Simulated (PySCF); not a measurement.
# BSi$_{2}$H$_{7}$SO$_{2}$: NMR shielding calculation

The run: NMR shielding calculation of BSi$_{2}$H$_{7}$SO$_{2}$, SMILES OB(O)[SiH2]S[SiH3]. Method and program: GIAO HF/def2-SVPD NMR shielding, non-relativistic, gas phase (PySCF 2.14.0).

The geometry comes from this level: GFN2-xTB. It belongs to a series of runs on one base structure; here: HF/def2-SVPD; grid level 4; damp 0.3. Figures and captions count atoms from 1; the log counts them from 0 in places.

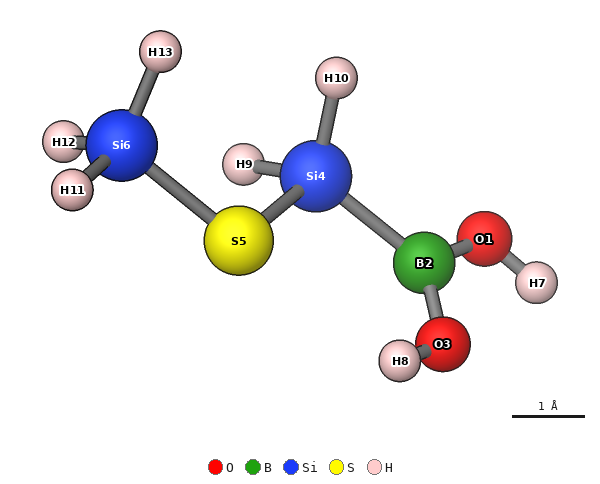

Figure 1. The input geometry (ball-and-stick view, seen at a tilt; atoms are numbered from 1 in the order of the input).

### Summary

```json
{"quantity": "outcome", "value": "converged"}
{"quantity": "total energy", "value": "−1153.615756 hartree"}
{"quantity": "HOMO", "value": "−9.90 eV"}
{"quantity": "LUMO", "value": "1.71 eV"}
{"quantity": "dipole moment", "value": "0.11 D"}
{"quantity": "isotropic shielding, O", "value": "224.0 to 236.0 ppm"}
{"quantity": "isotropic shielding, B", "value": "87.8 ppm"}
{"quantity": "isotropic shielding, Si", "value": "489.7 to 496.5 ppm"}
{"quantity": "isotropic shielding, S", "value": "919.4 ppm"}
{"quantity": "isotropic shielding, H", "value": "26.8 to 27.9 ppm"}
{"quantity": "hardware", "value": "1 CPU thread, shared host"}
{"quantity": "wall time", "value": "12 s"}
{"quantity": "peak memory", "value": "0.79 GiB"}
```

### Remarks

Settings chosen away from the usual ones: HF/def2-SVPD; grid level 4; damp 0.3.

### The input
```
{"job": {"kind": "nmr", "xc": "HF", "basis": "def2-SVPD", "pop": true, "scf": {"damp": 0.3}, "grid": 4}, "charge": 0, "multiplicity": 1}
O     -3.174420     0.533129     0.523034
B     -2.171174     0.106254    -0.272944
O     -2.504228    -0.419591    -1.475702
Si    -0.338531     0.303635     0.415965
S      0.941629    -0.488385    -1.159148
Si     2.926691    -0.264389    -0.395701
H     -4.054698     0.422102     0.154465
H     -1.786636    -0.720568    -2.034246
H      0.040786    -0.450377     1.618507
H      0.173247     1.657740     0.666184
H      3.751406    -0.790395    -1.469156
H      3.032262    -1.040062     0.832575
H      3.159278     1.151393    -0.144059
```

The first line tells a small driver script what to run in PySCF; the rest is the geometry in Å.

Run as:
```bash
OMP_NUM_THREADS=1 python <driver script> task.json out
```

### The program's output
```
damping 0.30 in the first 6 cycles
final grid: 281112 points
cycle   1  E = -1153.4909145063  dE =  5.685e-01  |g| = 6.648e-01  |ddm| = 4.373e+00
cycle   2  E = -1153.5992714942  dE = -1.084e-01  |g| = 1.892e-01  |ddm| = 9.632e-01
cycle   3  E = -1153.6119918369  dE = -1.272e-02  |g| = 8.141e-02  |ddm| = 3.660e-01
cycle   4  E = -1153.6147569076  dE = -2.765e-03  |g| = 3.942e-02  |ddm| = 1.860e-01
cycle   5  E = -1153.6154755148  dE = -7.186e-04  |g| = 2.019e-02  |ddm| = 9.682e-02
cycle   6  E = -1153.6157223926  dE = -2.469e-04  |g| = 6.560e-03  |ddm| = 7.249e-02
cycle   7  E = -1153.6157516893  dE = -2.930e-05  |g| = 2.347e-03  |ddm| = 2.371e-02
cycle   8  E = -1153.6157564154  dE = -4.726e-06  |g| = 3.599e-04  |ddm| = 1.222e-02
cycle   9  E = -1153.6157564826  dE = -6.716e-08  |g| = 1.695e-04  |ddm| = 9.406e-04
cycle  10  E = -1153.6157564987  dE = -1.609e-08  |g| = 2.309e-05  |ddm| = 5.827e-04
cycle  11  E = -1153.6157564992  dE = -5.398e-10  |g| = 6.285e-06  |ddm| = 1.358e-04
converged SCF energy = -1153.6157564992

GIAO shielding tensors (ppm)
atom      isotropic    diamagn.    paramagn.     s11        s22        s33       span
  0 O      236.003     390.346    -154.343    125.892    278.765    303.351    177.459
  1 B       87.779     184.777     -96.998     68.277     85.416    109.644     41.368
  2 O      224.003     382.233    -158.230     85.066    279.273    307.668    222.602
  3 Si     496.457     875.238    -378.781    472.964    476.327    540.081     67.118
  4 S      919.393    1062.583    -143.190    893.514    907.583    957.082     63.568
  5 Si     489.675     874.521    -384.846    466.266    486.376    516.384     50.118
  6 H       27.834      29.062      -1.228     21.264     23.266     38.972     17.707
  7 H       26.809      35.777      -8.968     18.437     26.169     35.821     17.384
  8 H       27.925      30.088      -2.163     23.669     26.679     33.427      9.758
  9 H       27.926      29.951      -2.026     23.668     26.683     33.426      9.757
 10 H       27.742      30.416      -2.674     23.492     25.583     34.151     10.659
 11 H       27.815      30.106      -2.290     23.840     25.846     33.759      9.919
 12 H       27.815      30.057      -2.241     23.843     25.860     33.743      9.899
```

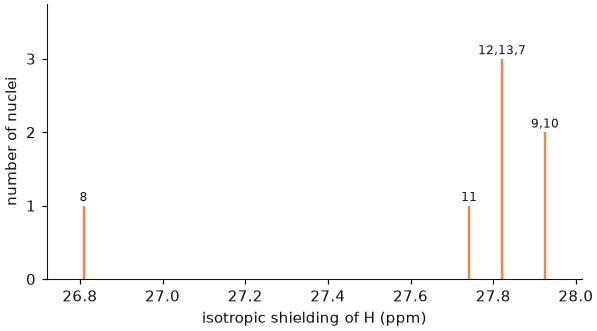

Figure 2. Isotropic shieldings of the hydrogen nuclei in this fixed geometry, labelled by atom number; shielding grows to the right, so chemical shift grows to the left. The least shielded is H8 (26.8 ppm), the most shielded H10 (27.9 ppm).

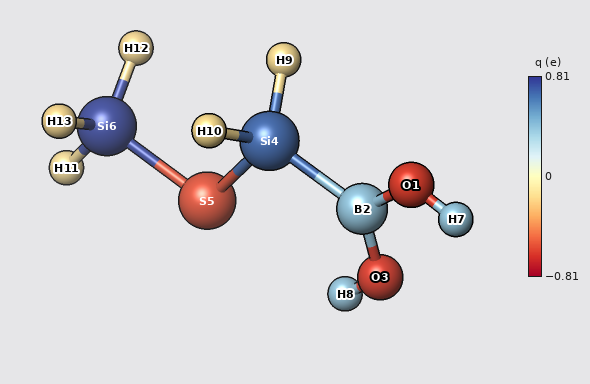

Figure 3. IAO charges, as the colour of each atom (ball-and-stick view, seen at a tilt; atoms are numbered from 1 in the order of the input). By element: O −0.61, B +0.39, Si +0.67 to +0.77, S −0.56 and H −0.17 to +0.39 e.

Hardware used: one thread of Arm Neoverse V1. The machine was shared with other jobs.
